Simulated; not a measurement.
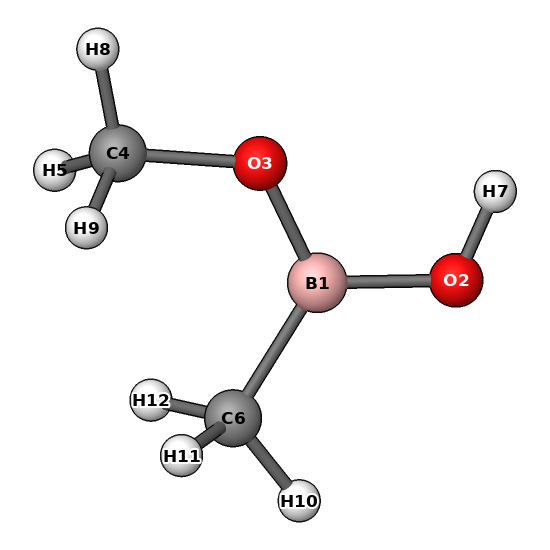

The questions are on Mulliken charges. The geometry was computed by an optimisation with PBE0-D4/def2-TZVP. Level of theory: RKS PBE0-D4/def2-TZVP.

Give the Mulliken charges atom by atom.

| atom | value (e) |
| --- | --- |
| B1 | 0.30 |
| O2 | −0.43 |
| O3 | −0.29 |
| C4 | −0.21 |
| H5 | 0.12 |
| C6 | −0.50 |
| H7 | 0.32 |
| H8 | 0.14 |
| H9 | 0.12 |
| H10 | 0.15 |
| H11 | 0.13 |
| H12 | 0.13 |

Mulliken values depend strongly on the basis set and can even reverse the polarity of a bond.

The PBE0-D4/def2-TZVP run behind this (12 atoms in its input) took 2 min of wall time on 4 threads of Arm Neoverse V2. The host was shared with other jobs. The program was a development build.
